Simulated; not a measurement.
## How many bands does the GW gap of Si2MoN4 (MoSi2N4-type monolayer) need?

How do accuracy and time trade against each other in G0W0 on Si2MoN4 (MoSi2N4-type monolayer)?

Calculated with an electronic-structure code; G0W0 on PBEsol, plane waves, PAW.

### 1. Set-up

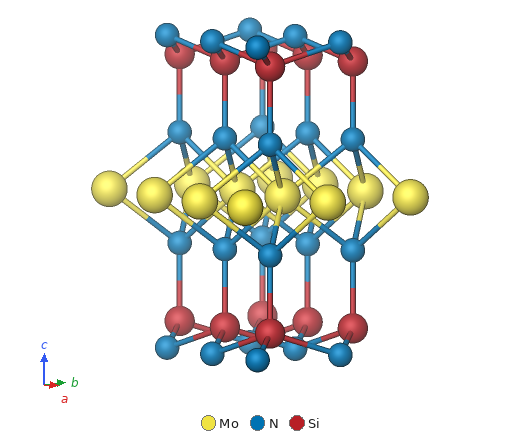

Start, viewed from the side, with the c axis up; molybdenum yellow, nitrogen blue, silicon red. 3×2×1 cells are drawn. Bonds to atoms that aren't drawn are left out. Some periodic images of atoms are drawn too.

The cell holds 7 atoms: 1 Mo, 4 N and 2 Si. Cell: a = 2.890 Å, b = 2.890 Å, c = 37.100 Å, α = 90.0°, β = 90.0°, γ = 120.0°. Vacuum lies along c.

Coordinates:

```cif
data_structure
_symmetry_space_group_name_H-M 'P 1'
_symmetry_Int_Tables_number 1
_cell_length_a 2.8899
_cell_length_b 2.8899
_cell_length_c 37.1000
_cell_angle_alpha 90.000
_cell_angle_beta 90.000
_cell_angle_gamma 120.000
_cell_volume 268.33
loop_
_atom_site_label
_atom_site_type_symbol
_atom_site_fract_x
_atom_site_fract_y
_atom_site_fract_z
_atom_site_occupancy
Mo1 Mo 0.00000 0.00000 0.50000 1
N2 N 0.33333 0.66667 0.53330 1
N3 N 0.33333 0.66667 0.46670 1
Si4 Si 0.33333 0.66667 0.58020 1
Si5 Si 0.33333 0.66667 0.41980 1
N6 N 0.66667 0.33333 0.59391 1
N7 N 0.66667 0.33333 0.40609 1
```

The structure was relaxed with PBEsol. The runs that relaxed it are not among those shown. The default PAW set here is soft_2. Its files were made with PBE. The Coulomb interaction is cut off across the vacuum.

### 2. 115 empty bands, screening to 33 eV

G0W0 replaces the xc potential by the self-energy, built once from these orbitals. Only a window of levels is corrected, while the sums run over the empty bands that the input names.

File input.yaml:

```yaml
crystal:
  lattice:
    - [2.8898995582, 0.0, 0.0]
    - [-1.4449497791, 2.5027264318, 0.0]
    - [0.0, 0.0, 37.1]
  atoms:
    - { symbol: Mo, position: [0.0, 0.0, 0.5] }
    - { symbol: "N", position: [0.3333333333, 0.6666666667, 0.5332982287] }
    - { symbol: "N", position: [0.3333333333, 0.6666666667, 0.4667017713] }
    - { symbol: Si, position: [0.3333333333, 0.6666666667, 0.5802011075] }
    - { symbol: Si, position: [0.3333333333, 0.6666666667, 0.4197988925] }
    - { symbol: "N", position: [0.6666666667, 0.3333333333, 0.5939103712] }
    - { symbol: "N", position: [0.6666666667, 0.3333333333, 0.4060896288] }
  periodic: [true, true, false]
kpoints:
  mp_grid: { grid: [9, 9, 1] }
hamiltonian:
  xc: pbesol
scf:
  occupations: { method: fixed }
gw:
  n_empty_bands: 115
  ecut_chi: 33.0
  qp_bands: [v2, c2]
  qp_kpoints: band_edges
  screening: { model: contour_deformation }
```

Launch:

```console
$ dft run input.yaml --threads 3 --pin off --max-ram 92160MiB --backend cuda --events-out ev --progress --plain --runs-dir out --devices 1 --max-vram 13GiB
```

Numbers of over 12 decimals in the logs are rounded to 6 here.

What it wrote:

```text
GPUs: using 1 of 1 available (devices: 1).
Engine: dft, x86_64-unknown-linux-gnu
Pseudopotentials: kind: paw
Pseudopotential: Mo, paw, valence charge 14, recommended cutoff 420 eV (normal), Mo.paw
Pseudopotential: N, paw, valence charge 5, recommended cutoff 420 eV (normal), N.paw
Pseudopotential: Si, paw, valence charge 4, recommended cutoff 420 eV (normal), Si.paw
Functional definition: PBEsol
  exchange = pbesol_x
  correlation = pbesol_c
device memory: the entry about to start is reckoned to put 1.6 GiB on a device that reports 30.9 GiB free (of which the cap on the GPU budget leaves the run 13.0 GiB)
GPU FFT provider: cuFFT
GPU libraries: cuBLAS 13.8.2, cuFFT 12.4.0, cuSOLVER 12.3.4
Crystal: 7 atoms, lattice volume = 268.330 Å³
Basis set: ecut = 420 eV, 5259 PW (Γ)
Bands: 28, of which v1, the nominal top of the filled ones, is band 21 counted from 1 (20 counted from 0)
Symmetry: 12 space group operations
Space group: P-6m2 (ITA 187), of the structure as read, at distance tolerance 6.4e-5 Å
k-points: 12 of 81 (time reversal used)
Non-local potential: Mo, projectors of the file, l = 0: 3, l = 1: 2, l = 2: 2, l = 3: 1
Non-local potential: N, projectors of the file, l = 0: 2, l = 1: 2, l = 2: 1
Non-local potential: Si, projectors of the file, l = 0: 2, l = 1: 2, l = 2: 2
PAW form: soft (Blöchl's): semilocal exchange-correlation on the pseudo side does not see the compensation charge
PAW frozen core: Mo, regenerated for the run's functional, and the local potential with it (the file was generated under x = pbe(κ = 0.804, μ = 0.219515), c = pbe(β = 0.066725))
PAW frozen core: N, regenerated for the run's functional, and the local potential with it (the file was generated under x = pbe(κ = 0.804, μ = 0.219515), c = pbe(β = 0.066725))
PAW frozen core: Si, regenerated for the run's functional, and the local potential with it (the file was generated under x = pbe(κ = 0.804, μ = 0.219515), c = pbe(β = 0.066725))
PAW one-centre angular grid: Mo, 590 points (default); XC on 64 Gauss nodes
PAW one-centre angular grid: N, 110 points (default); XC on 64 Gauss nodes
PAW one-centre angular grid: Si, 110 points (default); XC on 64 Gauss nodes
Initial density: superposition of atomic densities (neutral atoms: chi_scale 0, normalization atom), corrected by the library's trained network
Initial wavefunctions: pseudopotential atomic-orbital guess
GPU buffer pool allocated for 100000 grid points (all kernels)
GPU transforms: local potential and band sums: pruned to the plane-wave sphere, on 20×20×250
Functional: x = pbesol(κ = 0.804, μ = 0.123457), c = pbesol(β = 0.046)
SCF iter   1: F=—  HF=-7661.918892 eV  |F-HF|=—  |Δ(HF+E_count)|=         —  Δρ=6.74e-3  dr2=1.08e-1  ethr=1.77e-3  ⟨swp⟩=8.0  Hψ=2291  notcnv=0  defer=59
preconditioner: auto → Resta (q_TF=auto, 2.003 Å⁻¹)  ε∞=2.2  [insulator: Δε(μ)=1.755 eV  Ē_g=11.836 eV  n_scr=22 (ndim 8)  ℏωp=13.2 eV  f_vac=0.722  ε∞_Penn≈2.2  vacuum switching on, ρ_ref=1.0e-2 e/Å³]
SCF iter   2: F=—  HF=-7661.894859 eV  |F-HF|=—  |Δ(HF+E_count)|=   2.40e-2  Δρ=2.32e-3  dr2=1.33e-2  ethr=2.57e-4  ⟨swp⟩=3.7  Hψ=846  notcnv=0  defer=60
SCF iter   3: F=—  HF=-7661.895562 eV  |F-HF|=—  |Δ(HF+E_count)|=   7.03e-4  Δρ=1.42e-3  dr2=5.76e-3  ethr=3.16e-5  ⟨swp⟩=3.5  Hψ=733  notcnv=0  defer=60
SCF iter   4: F=—  HF=-7661.895305 eV  |F-HF|=—  |Δ(HF+E_count)|=   2.58e-4  Δρ=6.55e-4  dr2=6.60e-4  ethr=1.37e-5  ⟨swp⟩=2.9  Hψ=482  notcnv=0  defer=60
SCF iter   5: F=—  HF=-7661.895938 eV  |F-HF|=—  |Δ(HF+E_count)|=   6.33e-4  Δρ=2.53e-4  dr2=1.94e-4  ethr=1.57e-6  ⟨swp⟩=3.5  Hψ=764  notcnv=0  defer=60
SCF iter   6: F=—  HF=-7661.895914 eV  |F-HF|=—  |Δ(HF+E_count)|=   2.35e-5  Δρ=9.02e-5  dr2=2.79e-5  ethr=4.61e-7  ⟨swp⟩=3.8  Hψ=697  notcnv=0  defer=60
SCF iter   7: F=—  HF=-7661.895917 eV  |F-HF|=—  |Δ(HF+E_count)|=   3.20e-6  Δρ=3.12e-5  dr2=5.32e-6  ethr=6.64e-8  ⟨swp⟩=3.5  Hψ=735  notcnv=0  defer=60
SCF iter   8: F=—  HF=-7661.895917 eV  |F-HF|=—  |Δ(HF+E_count)|=   1.41e-7  Δρ=1.45e-5  dr2=8.67e-7  ethr=1.27e-8  ⟨swp⟩=2.2  Hψ=484  notcnv=0  defer=60
SCF iter   9: F=-7661.895917 eV  HF=-7661.895917 eV  |F-HF|=3.59e-8  |Δ(HF+E_count)|=   9.13e-9  Δρ=3.67e-6  dr2=4.55e-8  ethr=2.38e-10  ⟨swp⟩=21.2  Hψ=2526  notcnv=0
SCF 1 converged in 9 iterations: F = -7661.895917 eV  dr2 = 4.55e-8
  greatest PAW one-centre occupation: 0.999 electrons in one spin orbital (limit 2), on the Mo atom at site 0 (counted from 0), in its partial waves of l = 0
device memory: the entry about to start is reckoned to put 1.7 GiB (of the 1.8 GiB reckoned in all, the device holds 0.2 GiB already) on a device that reports 36.5 GiB free (of which the cap on the GPU budget leaves the run 12.9 GiB)
NSCF: frozen V_eff on 12 k-points, pencils in batches of 32, up to order 112
the band table was solved once the SCF had ended and its energy, with any forces and stress, was formed, with the checks that follow a solve (2491 applications of the Hamiltonian). They found nothing against the state; the energy, forces and stress were not computed again (output.eigenvalues in the input reference)
device memory: the entry about to start is reckoned to put 4.4 GiB on a device that reports 36.0 GiB free (of which the cap on the GPU budget leaves the run 13.0 GiB)
NSCF: frozen V_eff on 12 k-points
G₀W₀ screening: q 1/12
[... further progress lines ...]
device memory: the entry about to start is reckoned to put 0.7 GiB on a device that reports 43.6 GiB free (of which the cap on the GPU budget leaves the run 13.0 GiB)
NSCF: frozen V_eff on 1 k-points
SCF converged after 9 iterations
Free energy (F): -7661.895917 eV
Harris-Foulkes:  -7661.895917 eV  (|F-HF|=3.59e-8)
Internal energy: -7661.895917 eV  (E = F + TS)
E sigma→0 (E₀):  -7661.895917 eV
Fermi energy:    -5.384460 eV
--- Per-component energies (eV) ---
  E_band       = -816.713145
  E_kinetic    = 1063.996632
  E_local      = -149067.116182  (includes V_loc(G=0)·N_el)
  E_nonlocal   = 374.317396
  E_hartree    = 73836.451884
  E_xc         = -535.408371
  E_vxc        = -633.553168  (∫ρ·V_xc dr)
  E_paw        = -4632.232862  (= ΣΔE_a)
  E_vpaw       = -227.245280  (= ΣTr[D̂ρ^β])
  E_aug_tail   = 0.000480  (compensation charges beyond the density's cutoff)
  E_ewald      = 71297.710290
  E_core_change = 0.384816  (= ΣΔE_core)
  E_smearing   = -0.000000  (= −TS)
  E_closure    = -0.000000  (closes the sum)
  Σ components = -7661.895917   (vs F -7661.895917, Δ=0.00e0)
--- Band table (eV; the first three rows and the last of 12) ---
  k-point 0: bands = [... 17 lower, -8.0335, -8.0335, -7.7591, -5.3845, -2.5576, -2.5576, -2.2700, -2.2700, ... 3 higher]
  k-point 1: bands = [... 17 lower, -8.2902, -8.2677, -7.5586, -5.6481, -2.7361, -2.6021, -2.3486, -1.9397, ... 3 higher]
  k-point 2: bands = [... 17 lower, -8.6907, -8.6169, -7.6878, -6.3901, -2.6625, -2.6465, -2.0685, -1.2386, ... 3 higher]
  k-point 11: bands = [... 17 lower, -8.4715, -8.0377, -7.6672, -5.7561, -3.6563, -1.2558, -0.3895, -0.3229, ... 3 higher]
  ° read free of the cell's end (the report's vacuum.weakly_bound_levels)
--- G₀W₀: contour deformation, 6 samples at zero and on the imaginary axis and 2 off it, 81 q-points, 115 empty bands' worth ---
  eigenvalues of the whole cell's RPA ε∞ on this k-mesh (on a slab, of 1 + 4πα/V) = 1.2061, 3.1764, 3.1764; static W/v taken at q = 0 is 0.498411
  gw.qp_kpoints: band_edges: 9 of 12 stored k-points solved, in 1 pass; an edge of the gap read off the rows below is read off those points alone
    valence top: of the k-points left out ik 7 came nearest to being solved in a further pass, in band 21 (counted from 1, as in the quasiparticle table): it holds the edge there only if its correction is more favourable than any solved in that band by at least 1.085 eV; those differ by 0.289 eV
    conduction bottom: of the k-points left out ik 9 came nearest to being solved in a further pass, in band 22 (counted from 1, as in the quasiparticle table): it holds the edge there only if its correction is more favourable than any solved in that band by at least 0.718 eV; those differ by 0.355 eV
  `?` marks the rows in doubt; gw_qp.tsv's column doubts and the gw_qp event give each row's grounds
    ik  band        ε_KS         Σx   Σc(E_QP)       V_xc       Z   E_QP_lin       E_QP  E_QP is
     0    20     -7.7591   -21.1349     3.6899   -17.2714  0.7681    -7.9332    -7.9326  root
     0    21     -5.3845   -20.9103     1.5642   -19.9156  0.7692    -4.8189    -4.8150  root
     0    22     -2.5576   -15.1575    -3.4656   -20.1780  0.7619    -0.9248    -1.0026  root
     0    23     -2.5576   -15.1575    -3.4656   -20.1780  0.7619    -0.9248    -1.0026  root
     1    20     -7.5586   -21.6047     3.6815   -17.9038  0.7687    -7.5780    -7.5780  root
     1    21     -5.6481   -20.9983     1.7654   -19.7902  0.7665    -5.0948    -5.0908  root
     1    22     -2.7361   -14.4334    -3.4642   -19.3727  0.7705    -1.2002    -1.2610  root
     1    23     -2.6021   -15.2737    -3.4885   -20.3219  0.7622    -0.9642    -1.0423  root
     2    20     -7.6878   -21.3843     3.7153   -17.5830  0.7663    -7.7739    -7.7738  root
     2    21     -6.3901   -20.5804     1.9558   -19.1293  0.7601    -5.8894    -5.8854  root
     2    22     -2.6625   -15.5962    -3.6171   -20.7970  0.7622    -0.9978    -1.0789  root
     2    23     -2.6465   -14.7196    -3.5112   -19.7098  0.7685    -1.1035    -1.1675  root
     3    20     -7.6045   -21.2443     3.7236   -17.3449  0.7666    -7.7809    -7.7803  root
     3    21     -6.6881   -20.2270     2.0621   -18.5838  0.7611    -6.2721    -6.2692  root
     3    22     -2.5524   -16.2478    -3.9344   -21.8199  0.7586    -0.8168    -0.9148  root
     3    23     -2.5149   -14.1813    -3.7466   -19.4269  0.7682    -0.9454    -1.0158  root
     4    20     -7.3937   -21.3644     3.7715   -17.3782  0.7683    -7.6093    -7.6085  root
     4    21     -6.4954   -20.0773     2.0131   -18.4426  0.7680    -6.1193    -6.1171  root
     4    22     -2.9732    -8.7152    -3.8991   -13.8972  0.8033    -1.6555    -1.6903  root
     4    23     -2.5352   -10.1454    -3.9412   -15.4923  0.7903    -1.0785    -1.1296  root
     5    20     -7.5562   -21.7738     3.6984   -18.1098  0.7673    -7.5219    -7.5218  root
     5    21     -6.1742   -20.8212     1.9403   -19.4051  0.7619    -5.6541    -5.6500  root
     5    22     -2.7646   -14.8622    -3.4738   -19.8362  0.7687    -1.2005    -1.2645  root
     5    23     -2.5632   -15.3576    -3.5816   -20.4869  0.7623    -0.9379    -1.0155  root
     8    20     -7.3875   -21.5169     3.8030   -17.5150  0.7680    -7.5871    -7.5864  root
     8    21     -6.2947   -20.6253     1.9832   -19.1181  0.7680    -5.8219    -5.8186  root
     8    22     -2.6605   -16.9428    -3.7567   -22.3247  0.7551    -0.9391    -1.0352  root
     8    23     -2.4178    -9.2698    -4.0267   -14.6380  0.7960    -1.0333    -1.0762  root
    10    20     -7.7315   -21.3901     3.8405   -17.3019  0.7643    -7.9804    -7.9792  root
    10    21     -6.1285   -20.8617     1.7791   -19.6656  0.7672    -5.5500    -5.5455  root
    10    22     -3.1347   -17.1685    -3.1778   -21.9243  0.7611    -1.4827    -1.5567  root
    10    23     -1.4415   -16.0771    -4.6178   -22.2817  0.7410     0.2636     0.1453  root ?
    11    20     -7.6672   -20.9708     3.5157   -17.2084  0.7666    -7.9151    -7.9139  root
    11    21     -5.7561   -20.7891     1.4437   -20.0124  0.7712    -5.0940    -5.0890  root
    11    22     -3.6563   -17.2375    -2.7621   -21.5391  0.7660    -2.0539    -2.1169  root
    11    23     -1.2558   -15.9517    -4.7025   -22.2125  0.7388     0.4165     0.3025  root ?
```

Run time: 20 s. Hardware: 1 × NVIDIA H100 80GB HBM3 (shared by 6 runs) with 3 threads of AMD EPYC 7R13 (Zen 3), shared host; peak memory 1.3 GiB.

The column dr2 measures how far the density is from self-consistency, as an energy; F and HF (Harris–Foulkes) agree once it is small.

This step gave:

```yaml
bands_summed: 136
plane_waves_in_the_screening_matrix: 149
q_points_in_the_mesh: 81
g0w0_gap_on_the_mesh: 2.698 eV
k_of_the_valence_top: 0, 0, 0
k_of_the_conduction_bottom: 0.3333, 0.3333, 0
starting_gap_on_the_mesh: 1.728 eV
z_at_the_valence_top: 0.7692
z_at_the_conduction_bottom: 0.7660
least_direct_g0w0_gap_on_the_computed_points: 2.972 eV
```

The gap on the mesh goes from 1.73 eV to 2.70 eV, a correction of +0.97 eV. Between the two edge states, bare exchange in place of the xc potential would open the gap by 5.30 eV, and correlation takes back 4.33 eV.

### 3. 326 empty bands, screening to 66 eV

Bands and screening cutoff are moved together, since each hides the error of the other.

Changes to input.yaml since step 2:

```diff
@@ -21,4 +21,4 @@
 gw:
-  n_empty_bands: 115
-  ecut_chi: 33.0
+  n_empty_bands: 326
+  ecut_chi: 66.0
   qp_bands: [v2, c2]
```

What it wrote:

```text
GPUs: using 1 of 1 available (devices: 1).
[...]
GPU FFT provider: cuFFT
GPU libraries: cuBLAS 13.8.2, cuFFT 12.4.0, cuSOLVER 12.3.4
Crystal: 7 atoms, lattice volume = 268.330 Å³
Basis set: ecut = 420 eV, 5259 PW (Γ)
Bands: 28, of which v1, the nominal top of the filled ones, is band 21 counted from 1 (20 counted from 0)
Symmetry: 12 space group operations
[...]
k-points: 12 of 81 (time reversal used)
[...]
GPU buffer pool allocated for 100000 grid points (all kernels)
[...]
SCF iter   1: F=—  HF=-7661.918892 eV  |F-HF|=—  |Δ(HF+E_count)|=         —  Δρ=6.74e-3  dr2=1.08e-1  ethr=1.77e-3  ⟨swp⟩=8.0  Hψ=2291  notcnv=0  defer=59
[...]
SCF iter   9: F=-7661.895917 eV  HF=-7661.895917 eV  |F-HF|=3.59e-8  |Δ(HF+E_count)|=   9.13e-9  Δρ=3.67e-6  dr2=4.55e-8  ethr=2.38e-10  ⟨swp⟩=21.2  Hψ=2526  notcnv=0
SCF 1 converged in 9 iterations: F = -7661.895917 eV  dr2 = 4.55e-8
[...]
NSCF: frozen V_eff on 12 k-points, pencils in batches of 32, up to order 112
[...]
NSCF: frozen V_eff on 12 k-points
G₀W₀ screening: q 1/12
[... further progress lines ...]
[...]
SCF converged after 9 iterations
Free energy (F): -7661.895917 eV
[...]
Internal energy: -7661.895917 eV  (E = F + TS)
E sigma→0 (E₀):  -7661.895917 eV
Fermi energy:    -5.384460 eV
[...]
--- Band table (eV; the first three rows and the last of 12) ---
  k-point 0: bands = [... 17 lower, -8.0335, -8.0335, -7.7591, -5.3845, -2.5576, -2.5576, -2.2700, -2.2700, ... 3 higher]
  k-point 1: bands = [... 17 lower, -8.2902, -8.2677, -7.5586, -5.6481, -2.7361, -2.6021, -2.3486, -1.9397, ... 3 higher]
  k-point 2: bands = [... 17 lower, -8.6907, -8.6169, -7.6878, -6.3901, -2.6625, -2.6465, -2.0685, -1.2386, ... 3 higher]
  k-point 11: bands = [... 17 lower, -8.4715, -8.0377, -7.6672, -5.7561, -3.6563, -1.2558, -0.3895, -0.3229, ... 3 higher]
  ° read free of the cell's end (the report's vacuum.weakly_bound_levels)
[...]
bands read: the sum over 347 bands ends inside a degenerate multiplet in 1 slot, whose members it reads at an even weight; the widest, k=0: bands 347 to 348 (counted from 1) at 1/2 each
[...]
0    20     -7.7591   -21.1349     3.5015   -17.2714  0.7587    -8.1235    -8.1210  root
     0    21     -5.3845   -20.9103     1.1773   -19.9156  0.7602    -5.2023    -5.2019  root
     0    22     -2.5576   -15.1575    -3.8740   -20.1780  0.7512    -1.3789    -1.4110  root
     0    23     -2.5576   -15.1575    -3.8740   -20.1780  0.7512    -1.3789    -1.4110  root
     1    20     -7.5586   -21.6047     3.4597   -17.9038  0.7586    -7.8010    -7.7998  root
     1    21     -5.6481   -20.9983     1.3721   -19.7902  0.7575    -5.4845    -5.4841  root
     1    22     -2.7361   -14.4334    -3.8398   -19.3727  0.7607    -1.6094    -1.6366  root
     1    23     -2.6021   -15.2737    -3.9012   -20.3219  0.7516    -1.4232    -1.4551  root
[...]
11    20     -7.6672   -20.9708     3.2622   -17.2084  0.7574    -8.1725    -8.1674  root
    11    21     -5.7561   -20.7891     1.0196   -20.0124  0.7612    -5.5138    -5.5131  root
    11    22     -3.6563   -17.2375    -3.2128   -21.5391  0.7565    -2.5453    -2.5675  root
    11    23     -1.2558   -15.9517    -5.1164   -22.2125  0.7303    -0.0610    -0.1115  root
```

It took 46 s on 1 × NVIDIA H100 80GB HBM3 (shared by 6 runs) with 3 threads; peak memory 1.7 GiB; 82 s of CPU time.

Numbers from this step:

| Item | Value |
| --- | --- |
| bands summed | 347 |
| plane waves in the screening matrix | 283 |
| q-points in the mesh | 81 |
| G0W0 gap on the mesh | 2.634 eV |
| k of the valence top | 0, 0, 0 |
| k of the conduction bottom | 0.3333, 0.3333, 0 |
| starting gap on the mesh | 1.728 eV |
| Z at the valence top | 0.7602 |
| Z at the conduction bottom | 0.7565 |
| least direct G0W0 gap on the computed points | 2.946 eV |

Against the run with 9×9×1 mesh, 115 empty bands, screening to 33 eV, the gap moves by −0.06 eV.

### 4. 702 empty bands, screening to 110 eV

Changes to input.yaml since step 3:

```diff
@@ -20,5 +20,6 @@
   occupations: { method: fixed }
+  convergence: { dr2_threshold: 1.0e-10 }
 gw:
-  n_empty_bands: 326
-  ecut_chi: 66.0
+  n_empty_bands: 702
+  ecut_chi: 110.0
   qp_bands: [v2, c2]
```

What it wrote:

```text
GPUs: using 1 of 1 available (devices: 1).
[...]
GPU FFT provider: cuFFT
GPU libraries: cuBLAS 13.8.2, cuFFT 12.4.0, cuSOLVER 12.3.4
Crystal: 7 atoms, lattice volume = 268.330 Å³
Basis set: ecut = 420 eV, 5259 PW (Γ)
Bands: 28, of which v1, the nominal top of the filled ones, is band 21 counted from 1 (20 counted from 0)
Symmetry: 12 space group operations
[...]
k-points: 12 of 81 (time reversal used)
[...]
1    23     -2.6021   -15.2737    -4.1829   -20.3219  0.7468    -1.7205    -1.7368  root
[...]
11    20     -7.6672   -20.9708     3.0152   -17.2084  0.7530    -8.4265    -8.4144  root
    11    21     -5.7561   -20.7890     0.7318   -20.0124  0.7569    -5.8009    -5.8009  root
    11    22     -3.6563   -17.2374    -3.4619   -21.5390  0.7507    -2.8047    -2.8166  root
    11    23     -1.2558   -15.9516    -5.3571   -22.2124  0.7244    -0.3240    -0.3521  root
[key lines of the parts left out:]
SCF converged after 12 iterations
Free energy (F): -7661.895917 eV
Fermi energy:    -5.384465 eV
```

Wall time 2.6 min (1 × NVIDIA H100 80GB HBM3 (shared by 6 runs) with 3 threads); peak memory 3.1 GiB; 4.5 min of CPU time.

Numbers from this step:

- bands summed: 723
- plane waves in the screening matrix: 765
- G0W0 gap on the mesh: 2.654 eV
- k of the valence top: 0, 0, 0
- k of the conduction bottom: 0.3333, 0.3333, 0
- starting gap on the mesh: 1.728 eV
- least direct G0W0 gap on the computed points: 2.984 eV

Against the run with 9×9×1 mesh, 326 empty bands, screening to 66 eV, the gap moves by +0.020 eV.

(Continued in part 2 of 2.)

[Paths, hosts, dates, memory and timing lines, banners, echoed tables and standing remarks are left out of the program output.]

[Logs are printed without paths, hosts, clocks, repeated set-up lines and the standing remarks that a program may print on its own settings, such as how far it seeks lower states.]

[Runs of the session that timed out or met a known fault of the program may be left out.]

[Cells called generated may have been cut or substituted from an entry of the Crystallography Open Database or the Materials Project.]

[Hosts, paths, dates, database ids (printed as entryN), source tags and the programs' standing remarks are cut or masked in the printed files.]
